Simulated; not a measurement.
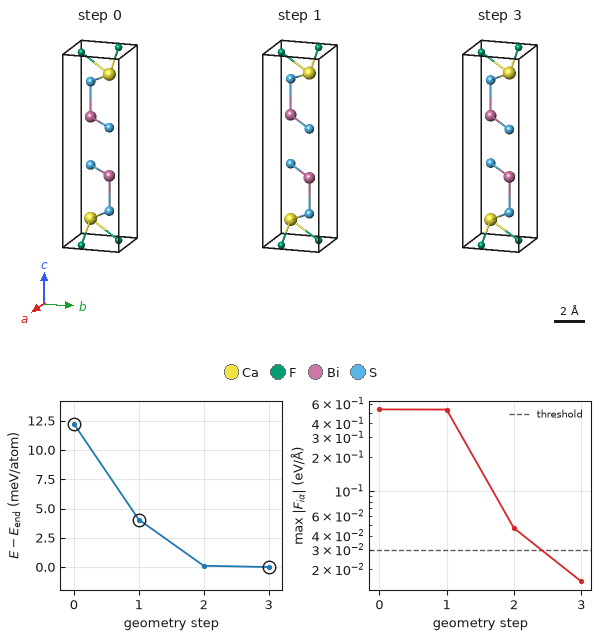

Frames of a relaxation of crystalline CaBiS2F (a generated structure, set up in P4/nmm), marked on the history of the run. The picture is a ball-and-stick view of the cell of the calculation, seen slightly off an axis.

The start is a swapped structure.

These are results of DFT, PAW plane waves, PBE, not measurements. Settings: plane-wave cutoff 420 eV; k-point mesh 8 × 8 × 2; occupations fermi dirac; smearing width 0.1 eV; no spin polarisation; atoms relaxed in a fixed cell; force threshold 0.03 eV/Å; at most 80 steps.

Question: What happens along the run?

Answer: The energy falls by 12.2 meV per atom in 3 geometry steps. Largest force component: 0.53 eV/Å at the start, 0.016 eV/Å at the end. The largest moves, 0.13 Å, are those of S atoms. By element the largest moves are S 0.13 Å, Ca 0.09 Å, Bi 0.08 Å. F stays in place. The cell stays as it was. Among the contacts that change: Ca–F 2.429 → 2.380 Å, Bi–S 2.465 → 2.499 Å, Bi–S 2.824 → 2.839 Å, Ca–S 3.054 → 3.046 Å. Bond angles that change, for instance: S–Bi–S 175.8° → 167.4°, Bi–S–Bi 175.8° → 167.4°, S–Bi–S 92.1° → 96.3°. The space group stays P4/nmm (No. 129). From step 0 to 1: S atoms move most (0.19 Å), energy −8.2 meV per atom. From step 1 to 3: S atoms move most (0.09 Å), energy −4.1 meV per atom.

```csv
step,"E − E(0), meV/atom","largest force component, eV/Å"
0,0.00,0.5335
1,-8.18,0.5322
2,-12.13,0.0466
3,-12.24,0.0156
```

The run behind this (10 atoms in its input) took 53 s of wall time on 2 threads of Arm Neoverse V1, with a peak memory of 0.65 GiB. The command was `dft run input.yaml --threads 2 --pin off --max-ram 2560MiB --backend cpu --events-out ev --progress --plain --runs-dir out`. The host was shared with other jobs. The program was a development build.
